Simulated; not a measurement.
**MgC$_{64}$: geometry relaxation (part 1 of 2)**

- system: MgC$_{64}$ (defect cell, 65 atoms in the cell)
- method: DFT, PBEsol, PAW, plane waves

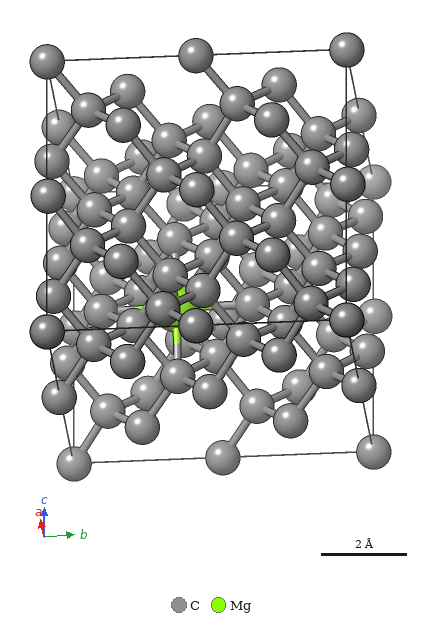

Figure 1. The structure as given in the input (ball-and-stick view of the cell of the calculation, seen at an oblique angle). An atom can appear more than once, as a periodic image. Near neighbours in the periodic cell (some may lie outside the picture): C has 4 C at 1.46 to 1.61 Å; C has 4 C at 1.46 to 1.61 Å and 1 Mg at 1.52 to 1.82 Å; Mg has 10 C at 1.52 to 1.82 Å.

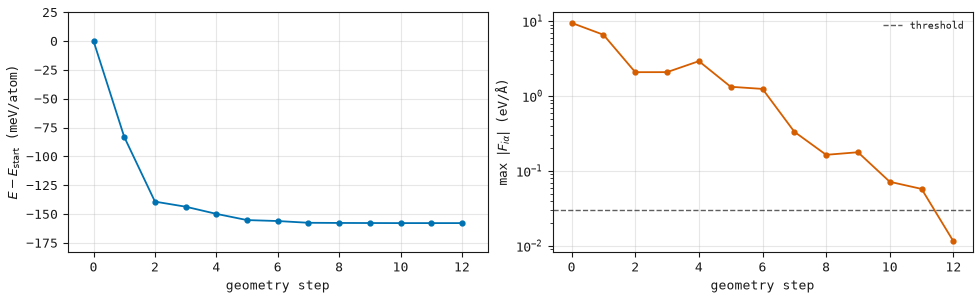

Figure 2. Progress of the relaxation, step by step (the first geometry is step 0 here and step 1 in the log).

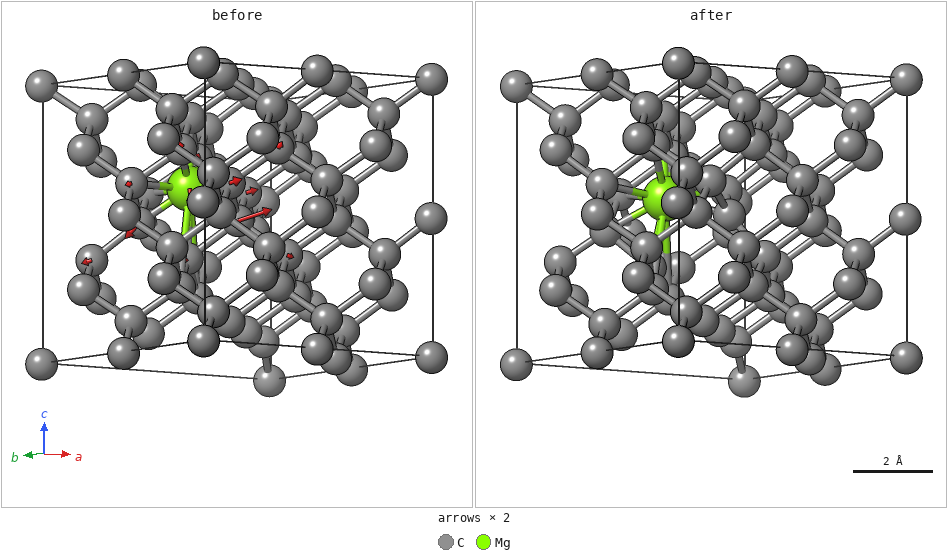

Figure 3. Before (left) and after (right) the relaxation, at one scale (ball-and-stick view of the cell of the calculation (origin shifted), seen at an oblique angle). The red arrows give the displacements, magnified 2 times. The atom that moves furthest is C53 (0.47 Å). Largest moves by element: C 0.47 Å, Mg 0.27 Å. The cell stays as it was. Distances before and after: C25–C53 1.614 → 2.428 Å, C26–Mg65 1.796 → 2.096 Å, C8–Mg65 1.553 → 1.819 Å, C18–Mg65 1.555 → 1.805 Å. Bonds break: C25–C53 (1.61 → 2.43 Å). Among the angles that change: C13–C53–Mg65 176.7° → 145.1°, C37–C13–C53 110.0° → 94.1°, C33–C41–Mg65 125.6° → 111.3°. Over 12 geometry steps the energy falls by 158 meV per atom. The largest force component goes from 9.5 to 0.012 eV/Å. (Atoms are counted from 1 in the order of the input.)

These pictures come from the run below.

**Input**
```yaml
crystal:
  lattice:
    - [7.107606, 0.000000, 0.000000]
    - [0.000000, 7.107606, 0.000000]
    - [0.000000, 0.000000, 7.107606]
  atoms:
    - { symbol: C, position: [0.999432, 0.001988, 0.997817] }
    - { symbol: C, position: [0.999790, 0.005268, 0.500303] }
    - { symbol: C, position: [0.998902, 0.498183, 0.999068] }
    - { symbol: C, position: [0.001326, 0.501321, 0.501351] }
    - { symbol: C, position: [0.498493, 0.997204, 0.000562] }
    - { symbol: C, position: [0.500515, 0.001914, 0.496463] }
    - { symbol: C, position: [0.499330, 0.499902, 0.999361] }
    - { symbol: C, position: [0.502485, 0.507575, 0.498647] }
    - { symbol: C, position: [0.122674, 0.125414, 0.127638] }
    - { symbol: C, position: [0.120624, 0.122882, 0.623526] }
    - { symbol: C, position: [0.124477, 0.623354, 0.122983] }
    - { symbol: C, position: [0.123946, 0.621498, 0.629258] }
    - { symbol: C, position: [0.624313, 0.123457, 0.129881] }
    - { symbol: C, position: [0.619793, 0.125169, 0.630030] }
    - { symbol: C, position: [0.622941, 0.623074, 0.127433] }
    - { symbol: C, position: [0.629018, 0.622027, 0.625947] }
    - { symbol: C, position: [0.246234, 0.251824, 0.002023] }
    - { symbol: C, position: [0.249736, 0.249751, 0.498311] }
    - { symbol: C, position: [0.248631, 0.746735, 0.003108] }
    - { symbol: C, position: [0.254001, 0.750058, 0.496739] }
    - { symbol: C, position: [0.750199, 0.248035, 0.999310] }
    - { symbol: C, position: [0.753748, 0.251436, 0.499258] }
    - { symbol: C, position: [0.748709, 0.753664, 0.001866] }
    - { symbol: C, position: [0.750439, 0.751717, 0.498955] }
    - { symbol: C, position: [0.371618, 0.381092, 0.123573] }
    - { symbol: C, position: [0.376595, 0.371454, 0.627804] }
    - { symbol: C, position: [0.372580, 0.877235, 0.119411] }
    - { symbol: C, position: [0.380910, 0.874951, 0.628034] }
    - { symbol: C, position: [0.881287, 0.377472, 0.124784] }
    - { symbol: C, position: [0.871100, 0.379784, 0.625473] }
    - { symbol: C, position: [0.874958, 0.871122, 0.126276] }
    - { symbol: C, position: [0.873036, 0.874648, 0.631126] }
    - { symbol: C, position: [0.246961, 0.002681, 0.250045] }
    - { symbol: C, position: [0.252166, 0.997221, 0.746946] }
    - { symbol: C, position: [0.245062, 0.500761, 0.254369] }
    - { symbol: C, position: [0.251468, 0.501576, 0.749142] }
    - { symbol: C, position: [0.751709, 0.000909, 0.251165] }
    - { symbol: C, position: [0.747399, 0.995283, 0.753278] }
    - { symbol: C, position: [0.746484, 0.498744, 0.253101] }
    - { symbol: C, position: [0.748745, 0.504009, 0.749750] }
    - { symbol: C, position: [0.374549, 0.126267, 0.373563] }
    - { symbol: C, position: [0.374282, 0.126989, 0.875233] }
    - { symbol: C, position: [0.373054, 0.630003, 0.379000] }
    - { symbol: C, position: [0.374307, 0.625786, 0.874331] }
    - { symbol: C, position: [0.871017, 0.124847, 0.375980] }
    - { symbol: C, position: [0.878070, 0.128595, 0.872763] }
    - { symbol: C, position: [0.877823, 0.622967, 0.376806] }
    - { symbol: C, position: [0.877713, 0.625175, 0.874863] }
    - { symbol: C, position: [0.001694, 0.248700, 0.247103] }
    - { symbol: C, position: [0.002691, 0.256142, 0.750396] }
    - { symbol: C, position: [0.994752, 0.754064, 0.252095] }
    - { symbol: C, position: [0.994675, 0.750759, 0.752268] }
    - { symbol: C, position: [0.497623, 0.246339, 0.255975] }
    - { symbol: C, position: [0.496882, 0.244548, 0.746209] }
    - { symbol: C, position: [0.495279, 0.750531, 0.246198] }
    - { symbol: C, position: [0.495028, 0.753680, 0.752522] }
    - { symbol: C, position: [0.122418, 0.375001, 0.378852] }
    - { symbol: C, position: [0.123113, 0.379747, 0.883280] }
    - { symbol: C, position: [0.129218, 0.879793, 0.374475] }
    - { symbol: C, position: [0.126214, 0.874591, 0.875463] }
    - { symbol: C, position: [0.625429, 0.378848, 0.374532] }
    - { symbol: C, position: [0.624056, 0.375269, 0.874190] }
    - { symbol: C, position: [0.623892, 0.875512, 0.377994] }
    - { symbol: C, position: [0.621153, 0.872925, 0.878213] }
    - { symbol: Mg, position: [0.377831, 0.377315, 0.375134] }
  symmetry: { detect: false }
kpoints:
  mp_grid: { grid: [1, 1, 1], shift: [0.25, 0.25, 0.25] }
hamiltonian:
  xc: pbesol
scf:
  occupations: { method: fermi_dirac, width: 0.01 }
relax:
  f_tol: 0.03
  max_steps: 80
  escape_saddle: false
  adjacent_minimum: "off"
output:
  forces: true
  eigenvalues: true
  populations: true
  write_density: true
  write_potential: true
  elf: true
  volumetric_format: npy
```

Launch command:
```bash
dft run in.yaml --threads 4 --pin off --max-ram 61750MiB --runs-dir r --events-out ev --progress --plain --backend cuda --devices 0, --max-vram 37GiB
```

**Log**
```
Pseudopotentials: kind: paw
Functional definition: PBEsol
  exchange = pbesol_x
  correlation = pbesol_c
Crystal: 65 atoms, lattice volume = 359.062 Å³
Basis set: ecut = 420 eV, 7075 PW (Γ), exchange–correlation on 96×96×96 points (8 copies of the dense FFT grid, shifted against one another)
Bands: 198, of which v1, the nominal top of the filled ones, is band 133 counted from 1 (132 counted from 0)
Symmetry: 1 space group operations
k-points: 1
Non-local potential: C, projectors of the file, l = 0: 2, l = 1: 2, l = 2: 1
Non-local potential: Mg, projectors of the file, l = 0: 3, l = 1: 2, l = 2: 1
PAW form: soft (Blöchl's): semilocal exchange-correlation on the pseudo side does not see the compensation charge
PAW frozen core: C, regenerated for the run's functional, and the local potential with it (the file was generated under x = pbe(κ = 0.804, μ = 0.2195149727645171), c = pbe(β = 0.06672455060314922))
PAW frozen core: Mg, regenerated for the run's functional, and the local potential with it (the file was generated under x = pbe(κ = 0.804, μ = 0.2195149727645171), c = pbe(β = 0.06672455060314922))
PAW one-centre angular grid: C, 110 points (default); XC on 64 Gauss nodes
PAW one-centre angular grid: Mg, 110 points (default); XC on 64 Gauss nodes
Initial density: superposition of atomic densities (neutral atoms: chi_scale 0, normalization atom), corrected by the library's trained network
Initial wavefunctions: pseudopotential atomic-orbital guess
Functional: x = pbesol(κ = 0.804, μ = 0.12345679012345678), c = pbesol(β = 0.046)
SCF iter   1: F=—  HF=-17670.751787 eV  |F-HF|=—  |Δ(HF+E_count)|=         —  Δρ=1.49e-2  dr2=7.92e-1  ethr=1.77e-3  ⟨swp⟩=6.0  Hψ=854  notcnv=0  defer=24
preconditioner: auto → Resta (q_TF=auto, 2.595 Å⁻¹)  ε∞=4.4  [insulator: Δε(μ)=0.121 eV  Ē_g=16.981 eV  σ=0.010 eV  W_gap=1.00  n_scr=92 (ndim 8)  ℏωp=31.5 eV  f_vac=0.000  D(μ)=0.94/eV (n_scr^D=0)  ε∞_Penn≈4.4]
SCF iter   2: F=—  HF=-17670.568892 eV  |F-HF|=—  |Δ(HF+E_count)|=   1.83e-1  Δρ=7.61e-3  dr2=1.74e-1  ethr=2.98e-4  ⟨swp⟩=2.0  Hψ=235  notcnv=0  defer=57
SCF iter   3: F=—  HF=-17670.517333 eV  |F-HF|=—  |Δ(HF+E_count)|=   5.16e-2  Δρ=2.13e-3  dr2=2.63e-2  ethr=6.54e-5  ⟨swp⟩=2.0  Hψ=278  notcnv=0  defer=57
SCF iter   4: F=—  HF=-17670.514599 eV  |F-HF|=—  |Δ(HF+E_count)|=   2.73e-3  Δρ=1.24e-3  dr2=1.14e-2  ethr=9.88e-6  ⟨swp⟩=2.0  Hψ=218  notcnv=0  defer=57
SCF iter   5: F=—  HF=-17670.515765 eV  |F-HF|=—  |Δ(HF+E_count)|=   1.17e-3  Δρ=3.43e-4  dr2=2.45e-4  ethr=4.28e-6  ⟨swp⟩=2.0  Hψ=199  notcnv=0  defer=57
SCF iter   6: F=—  HF=-17670.515874 eV  |F-HF|=—  |Δ(HF+E_count)|=   1.09e-4  Δρ=1.47e-4  dr2=7.14e-5  ethr=9.21e-8  ⟨swp⟩=2.0  Hψ=276  notcnv=0  defer=57
SCF iter   7: F=-17670.515873 eV  HF=-17670.515873 eV  |F-HF|=2.64e-7  |Δ(HF+E_count)|=   1.15e-6  Δρ=3.14e-5  dr2=2.04e-6  ethr=8.46e-9  ⟨swp⟩=18.0  Hψ=1997  notcnv=0
SCF 1 converged in 7 iterations: F = -17670.515873 eV  dr2 = 2.04e-6
  greatest PAW one-centre occupation: 1.010 electrons in one spin orbital (limit 2), on the Mg atom at site 64 (counted from 0), in its partial waves of l = 1
relax step   1: F+E_penalty+E_count = -17670.51587306 eV  Δ(F+E_penalty+E_count) = +0.000e0 eV  max|allowed force component| = 9.495e0 eV/Å  Δτ_max = 0.0000 Å  (7 SCF iters, dr2 threshold 2.25e-5 eV, accepted)
Initial density: handed on by an earlier stage of this run
Initial wavefunctions: those handed on with the density
iter 1 solved again at ethr=2.94e-4 eV; its pass at ethr=3.10e-3 eV (dr2=7.82e-1 eV) is discarded
SCF iter   1: F=—  HF=-17676.139492 eV  |F-HF|=—  |Δ(HF+E_count)|=         —  Δρ=1.59e-2  dr2=7.78e-1  ethr=2.94e-4  ⟨swp⟩=2.0  Hψ=639  notcnv=0  defer=57
preconditioner: auto → Resta (q_TF=auto, 2.595 Å⁻¹)  ε∞=4.4  [insulator: Δε(μ)=0.270 eV  Ē_g=17.007 eV  σ=0.010 eV  W_gap=1.00  n_scr=92 (ndim 8)  ℏωp=31.5 eV  f_vac=0.000  D(μ)=0.00/eV (n_scr^D=0)  ε∞_Penn≈4.4]
SCF iter   2: F=—  HF=-17675.953599 eV  |F-HF|=—  |Δ(HF+E_count)|=   1.86e-1  Δρ=7.29e-3  dr2=1.08e-1  ethr=2.92e-4  ⟨swp⟩=3.0  Hψ=218  notcnv=0  defer=57
SCF iter   3: F=—  HF=-17675.920664 eV  |F-HF|=—  |Δ(HF+E_count)|=   3.29e-2  Δρ=1.71e-3  dr2=8.30e-3  ethr=4.08e-5  ⟨swp⟩=3.0  Hψ=251  notcnv=0  defer=57
SCF iter   4: F=—  HF=-17675.921510 eV  |F-HF|=—  |Δ(HF+E_count)|=   8.46e-4  Δρ=4.79e-4  dr2=6.49e-4  ethr=3.12e-6  ⟨swp⟩=3.0  Hψ=339  notcnv=0  defer=57
SCF iter   5: F=—  HF=-17675.921443 eV  |F-HF|=—  |Δ(HF+E_count)|=   6.69e-5  Δρ=1.24e-4  dr2=5.09e-5  ethr=3.76e-8  ⟨swp⟩=20.0  Hψ=2130  notcnv=0
SCF iter   6: F=-17675.921444 eV  HF=-17675.921444 eV  |F-HF|=5.72e-8  |Δ(HF+E_count)|=   3.51e-7  Δρ=2.33e-5  dr2=1.35e-6  ethr=1.92e-8  ⟨swp⟩=13.0  Hψ=1647  notcnv=0
SCF 2 converged in 6 iterations: F = -17675.921444 eV  dr2 = 1.35e-6
  greatest PAW one-centre occupation: 1.006 electrons in one spin orbital (limit 2), on the Mg atom at site 64 (counted from 0), in its partial waves of l = 1
relax step   2: F+E_penalty+E_count = -17675.92144388 eV  Δ(F+E_penalty+E_count) = -5.406e0 eV  max|allowed force component| = 6.594e0 eV/Å  Δτ_max = 0.0945 Å  (6 SCF iters, dr2 threshold 1.00e-4 eV, accepted)
iter 1 solved again at ethr=1.50e-3 eV; its pass at ethr=3.10e-3 eV (dr2=3.98e0 eV) is discarded
SCF iter   1: F=—  HF=-17680.445575 eV  |F-HF|=—  |Δ(HF+E_count)|=         —  Δρ=2.99e-2  dr2=3.97e0  ethr=1.50e-3  ⟨swp⟩=1.0  Hψ=761  notcnv=0  defer=9
preconditioner: auto → Resta (q_TF=auto, 2.595 Å⁻¹)  ε∞=4.4  [insulator: Δε(μ)=1.115 eV  Ē_g=16.976 eV  σ=0.010 eV  W_gap=1.00  n_scr=92 (ndim 8)  ℏωp=31.5 eV  f_vac=0.000  D(μ)=0.00/eV (n_scr^D=0)  ε∞_Penn≈4.4]
relax step   3: F+E_penalty+E_count = -17679.56340877 eV  Δ(F+E_penalty+E_count) = -3.642e0 eV  max|allowed force component| = 2.087e0 eV/Å  Δτ_max = 0.2000 Å  (6 SCF iters, dr2 threshold 1.00e-4 eV, accepted)
preconditioner: auto → Resta (q_TF=auto, 2.595 Å⁻¹)  ε∞=4.4  [insulator: Δε(μ)=1.113 eV  Ē_g=16.962 eV  σ=0.010 eV  W_gap=1.00  n_scr=92 (ndim 8)  ℏωp=31.5 eV  f_vac=0.000  D(μ)=0.00/eV (n_scr^D=0)  ε∞_Penn≈4.4]
relax step   4: F+E_penalty+E_count = -17679.84978001 eV  Δ(F+E_penalty+E_count) = -2.864e-1 eV  max|allowed force component| = 2.090e0 eV/Å  Δτ_max = 0.1032 Å  (6 SCF iters, dr2 threshold 1.00e-4 eV, accepted)
preconditioner: auto → Resta (q_TF=auto, 2.595 Å⁻¹)  ε∞=4.4  [insulator: Δε(μ)=1.302 eV  Ē_g=16.990 eV  σ=0.010 eV  W_gap=1.00  n_scr=92 (ndim 8)  ℏωp=31.5 eV  f_vac=0.000  D(μ)=0.00/eV (n_scr^D=0)  ε∞_Penn≈4.4]
relax step   5: F+E_penalty+E_count = -17680.25364578 eV  Δ(F+E_penalty+E_count) = -4.039e-1 eV  max|allowed force component| = 2.929e0 eV/Å  Δτ_max = 0.2000 Å  (6 SCF iters, dr2 threshold 1.00e-4 eV, accepted)
preconditioner: auto → Resta (q_TF=auto, 2.595 Å⁻¹)  ε∞=4.4  [insulator: Δε(μ)=1.015 eV  Ē_g=16.969 eV  σ=0.010 eV  W_gap=1.00  n_scr=92 (ndim 8)  ℏωp=31.5 eV  f_vac=0.000  D(μ)=0.00/eV (n_scr^D=0)  ε∞_Penn≈4.4]
relax step   6: F+E_penalty+E_count = -17680.60396791 eV  Δ(F+E_penalty+E_count) = -3.503e-1 eV  max|allowed force component| = 1.333e0 eV/Å  Δτ_max = 0.0662 Å  (6 SCF iters, dr2 threshold 1.00e-4 eV, accepted)
preconditioner: auto → Resta (q_TF=auto, 2.595 Å⁻¹)  ε∞=4.4  [insulator: Δε(μ)=2.074 eV  Ē_g=16.976 eV  σ=0.010 eV  W_gap=1.00  n_scr=92 (ndim 8)  ℏωp=31.5 eV  f_vac=0.000  D(μ)=0.00/eV (n_scr^D=0)  ε∞_Penn≈4.4]
relax step   7: F+E_penalty+E_count = -17680.65715625 eV  Δ(F+E_penalty+E_count) = -5.319e-2 eV  max|allowed force component| = 1.248e0 eV/Å  Δτ_max = 0.1511 Å  (5 SCF iters, dr2 threshold 1.00e-4 eV, accepted)
preconditioner: auto → Resta (q_TF=auto, 2.595 Å⁻¹)  ε∞=4.4  [insulator: Δε(μ)=1.407 eV  Ē_g=16.965 eV  σ=0.010 eV  W_gap=1.00  n_scr=92 (ndim 8)  ℏωp=31.5 eV  f_vac=0.000  D(μ)=0.00/eV (n_scr^D=0)  ε∞_Penn≈4.4]
relax step   8: F+E_penalty+E_count = -17680.75631058 eV  Δ(F+E_penalty+E_count) = -9.915e-2 eV  max|allowed force component| = 3.345e-1 eV/Å  Δτ_max = 0.0488 Å  (5 SCF iters, dr2 threshold 1.00e-4 eV, accepted)
preconditioner: auto → Resta (q_TF=auto, 2.595 Å⁻¹)  ε∞=4.4  [insulator: Δε(μ)=1.458 eV  Ē_g=16.963 eV  σ=0.010 eV  W_gap=1.00  n_scr=92 (ndim 8)  ℏωp=31.5 eV  f_vac=0.000  D(μ)=0.00/eV (n_scr^D=0)  ε∞_Penn≈4.4]
relax step   9: F+E_penalty+E_count = -17680.76507023 eV  Δ(F+E_penalty+E_count) = -8.760e-3 eV  max|allowed force component| = 1.646e-1 eV/Å  Δτ_max = 0.0152 Å  (4 SCF iters, dr2 threshold 8.04e-6 eV, accepted)
preconditioner: auto → Resta (q_TF=auto, 2.595 Å⁻¹)  ε∞=4.4  [insulator: Δε(μ)=1.558 eV  Ē_g=16.964 eV  σ=0.010 eV  W_gap=1.00  n_scr=92 (ndim 8)  ℏωp=31.5 eV  f_vac=0.000  D(μ)=0.00/eV (n_scr^D=0)  ε∞_Penn≈4.4]
SCF 10 converged in 5 iterations: F = -17680.770000 eV  dr2 = 8.17e-7
  greatest PAW one-centre occupation: 1.004 electrons in one spin orbital (limit 2), on the Mg atom at site 64 (counted from 0), in its partial waves of l = 1
relax step  10: F+E_penalty+E_count = -17680.76999966 eV  Δ(F+E_penalty+E_count) = -4.929e-3 eV  max|allowed force component| = 1.781e-1 eV/Å  Δτ_max = 0.0289 Å  (5 SCF iters, dr2 threshold 1.95e-6 eV, accepted)
SCF iter   1: F=—  HF=-17680.773647 eV  |F-HF|=—  |Δ(HF+E_count)|=         —  Δρ=9.31e-4  dr2=2.37e-3  ethr=1.07e-5  ⟨swp⟩=3.0  Hψ=343  notcnv=0  defer=60
preconditioner: auto → Resta (q_TF=auto, 2.595 Å⁻¹)  ε∞=4.4  [insulator: Δε(μ)=1.532 eV  Ē_g=16.963 eV  σ=0.010 eV  W_gap=1.00  n_scr=92 (ndim 8)  ℏωp=31.5 eV  f_vac=0.000  D(μ)=0.00/eV (n_scr^D=0)  ε∞_Penn≈4.4]
SCF iter   2: F=—  HF=-17680.773775 eV  |F-HF|=—  |Δ(HF+E_count)|=   1.28e-4  Δρ=4.48e-4  dr2=4.31e-4  ethr=8.92e-7  ⟨swp⟩=2.0  Hψ=230  notcnv=0  defer=60
SCF iter   3: F=—  HF=-17680.773630 eV  |F-HF|=—  |Δ(HF+E_count)|=   1.44e-4  Δρ=6.47e-5  dr2=8.66e-6  ethr=1.62e-7  ⟨swp⟩=2.0  Hψ=269  notcnv=0  defer=60
SCF iter   4: F=-17680.773629 eV  HF=-17680.773629 eV  |F-HF|=1.25e-7  |Δ(HF+E_count)|=   1.72e-6  Δρ=1.51e-5  dr2=4.95e-7  ethr=2.89e-9  ⟨swp⟩=17.0  Hψ=1886  notcnv=0
SCF 11 converged in 4 iterations: F = -17680.773629 eV  dr2 = 4.95e-7
relax step  11: F+E_penalty+E_count = -17680.77362864 eV  Δ(F+E_penalty+E_count) = -3.629e-3 eV  max|allowed force component| = 7.185e-2 eV/Å  Δτ_max = 0.0055 Å  (4 SCF iters, dr2 threshold 7.68e-6 eV, accepted)
```

The PBEsol relaxation behind this (65 atoms in its input) took 19 s (wall time) on one NVIDIA H100 GPU, with 4 threads of AMD EPYC 7R13. The host was shared, so the time is rough. The program was a development build.
